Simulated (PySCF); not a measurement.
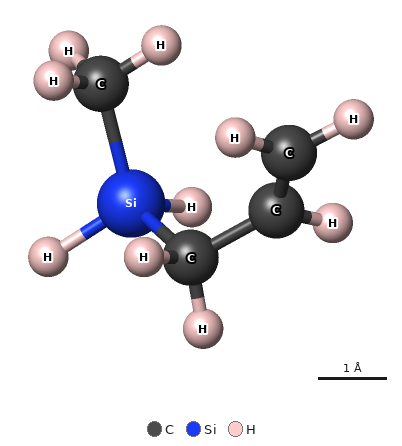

Fig. 1: The structure (ball-and-stick view, seen at a tilt). Bond lengths as drawn: C–C 1.34 to 1.49 Å, C–H 1.09 to 1.10 Å, C–Si 1.88 to 1.90 Å and H–Si 1.50 Å.

Core-level calculation of C4H10Si

- system: C4H10Si, SMILES C=CC[SiH2]C
- method: delta-SCF UKS PBE, pcX-2 on the ionised atom, pcseg-1 elsewhere, spin-free X2C (PySCF 2.14.0)

Figures and captions count atoms from 1; the log counts them from 0 in places.

Input file:
```
{"job": {"kind": "xps", "xc": "PBE"}, "charge": 0, "multiplicity": 1}
C      2.116825    -0.464090    -1.087138
C      1.738148    -0.139739     0.152494
C      0.769792     0.933592     0.520273
Si    -0.933641     0.219714     0.964567
C     -1.671441    -0.691109    -0.500912
H      1.754484     0.088269    -1.960513
H      2.808907    -1.289470    -1.272297
H      2.134377    -0.731436     0.988284
H      0.631921     1.648264    -0.308856
H      1.127440     1.507632     1.392121
H     -1.832258     1.340653     1.391174
H     -0.778072    -0.711758     2.127991
H     -2.639557    -1.145989    -0.242239
H     -0.990030    -1.489169    -0.834082
H     -1.831075    -0.004685    -1.347179
```

The first line tells a small driver script what to run in PySCF; the rest is the geometry in Å.

Run as:
```bash
OMP_NUM_THREADS=1 python <driver script> task.json out
```

The program's output:
```
ground state, core basis on atom 0 (C), 155 functions
  cycle   1  E = -448.03139700  |g| = 5.95e-01
  cycle   2  E = -447.89267730  |g| = 9.11e-01
  cycle   3  E = -448.12884896  |g| = 5.88e-02
  cycle   4  E = -448.12979679  |g| = 3.46e-02
  cycle   5  E = -448.13005005  |g| = 2.01e-02
  cycle   6  E = -448.13016180  |g| = 1.49e-03
  cycle   7  E = -448.13016155  |g| = 5.12e-04
  cycle   8  E = -448.13016139  |g| = 2.33e-04
  E(ground) = -448.12983137 Eh
hole in C 1s of atom 0
  cycle   1  E = -436.93238601  |g| = 1.52e+00
  cycle   2  E = -435.62674482  |g| = 2.13e+00
[... 72 cycles left out ...]
  cycle   1  E = -436.93455963  |g| = 1.52e+00
  cycle   2  E = -435.74239460  |g| = 2.10e+00
  cycle   3  E = -437.42632666  |g| = 3.64e-01
  cycle   4  E = -437.46979381  |g| = 2.14e-01
  cycle   5  E = -437.49425874  |g| = 6.32e-02
  cycle   6  E = -437.49606669  |g| = 2.43e-02
  cycle   7  E = -437.49635167  |g| = 8.11e-03
  cycle   8  E = -437.49638985  |g| = 2.03e-03
  cycle   9  E = -437.49639264  |g| = 8.00e-04
  cycle  10  E = -437.49639328  |g| = 2.57e-04
  E(ion) = -437.49623902 Eh   <S^2> = 0.7604   hole on atom = 1.000   binding energy = 289.315 eV
```

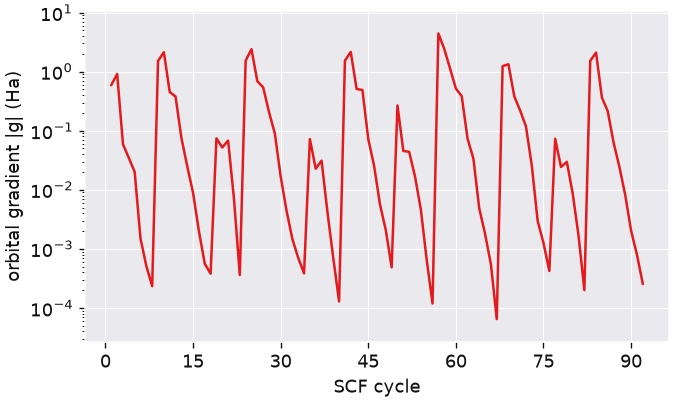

Fig. 2: Convergence of the self-consistent field: orbital gradient |g| against the SCF cycle. All cycles printed in the log are drawn one after another.

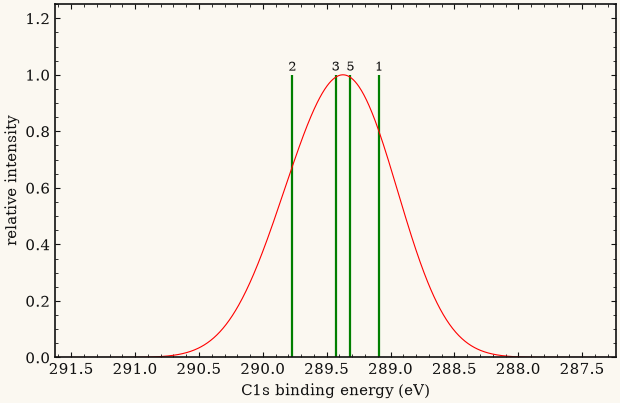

Fig. 3: C1s binding energies by ΔSCF of the atoms computed, labelled by atom number, with a Gaussian envelope of 0.8 eV full width. They run from 289.09 eV (atom 1) to 289.77 eV (atom 2).

Results in brief:

| quantity | value |
| --- | --- |
| outcome | converged |
| hardware | 1 CPU thread, shared host |
| wall time | 30 s |
| peak memory | 0.58 GiB |

Hardware used: one thread of Arm Neoverse V1. The machine was shared with other jobs.
